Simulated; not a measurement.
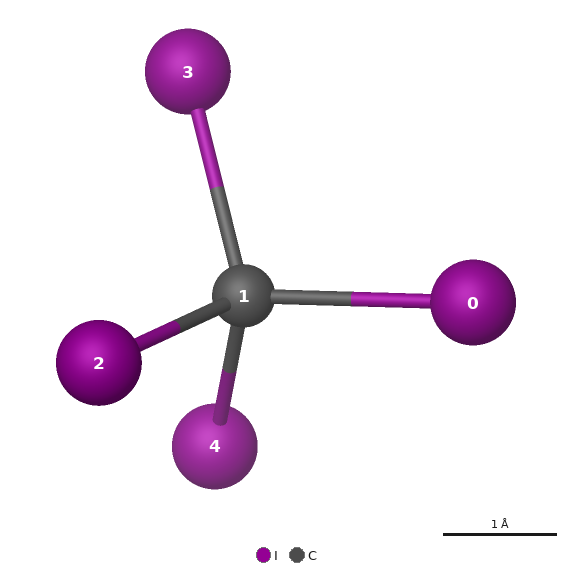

The picture shows the input geometry. Atoms are numbered from 0, in the order of the input.

Input:

```yaml
crystal:
  periodic: [false, false, false]
  atoms:
    - {symbol: I, position_ang: [-1.000795, -0.059798, 1.900506]}
    - {symbol: C, position_ang: [-0.000020, 0.000005, -0.000027]}
    - {symbol: I, position_ang: [1.661522, -1.362334, 0.022241]}
    - {symbol: I, position_ang: [-1.373333, -0.570603, -1.550910]}
    - {symbol: I, position_ang: [0.712626, 1.992722, -0.371809]}
basis:
  gaussian: {orbitals: def2-SVP}
hamiltonian: {xc: {name: BLYP}, dispersion: d4}
md: {timestep: 0.5 fs, n_steps: 30, ensemble: nvt_nose_hoover, temperature: 300, initial_velocities: maxwell_boltzmann, seed: 497}
```

Command:

```sh
dft run in.yaml --threads 2 --pin off --events-out ev --progress --plain --max-ram 32768MiB --backend cpu
```

Result (its end):

```
mean field -33431.63087642 eV, -1228.5897739350 hartree, gradient 6.2e-5 eV, S^2 0.000000; 1 other end points of the search recorded, 0 dependent functions left out
the calculation of the forces begins
reference -33431.63121783 eV, -1228.5897864816 hartree; 53, 53 occupied and 65, 65 virtual orbitals, 1422 factors
md step    30: t =    15.00 fs  T =   296.8 K  F+E_penalty+E_count = -33432.45877116 eV  E_kin = 0.115097 eV  conserved = -33432.34380901 eV  (27 SCF iters)
Total energy: -33432.45911257 eV, -1228.6202110523 hartree
Atom 0 at    -0.978758    -0.061401     1.920269 Å, force    -0.547962    -0.005493     0.666700 eV/Å
Atom 1 at    -0.039372    -0.011393    -0.049293 Å, force     0.504560     0.325382     0.694603 eV/Å
Atom 2 at     1.637005    -1.372886     0.029690 Å, force     0.870691    -0.655843    -0.073899 eV/Å
Atom 3 at    -1.362560    -0.581796    -1.574801 Å, force    -1.048864    -0.353946    -1.077372 eV/Å
Atom 4 at     0.708058     2.017148    -0.370467 Å, force     0.221574     0.689900    -0.210032 eV/Å
Dipole moment:    -0.027650    -0.025547    -0.043421 e Å
```

The run converged.

Timing: the run behind this (5 atoms in its input) took 65 s of wall time on 2 threads of AMD EPYC 7R13. The host was shared with other jobs. The program was a development build.
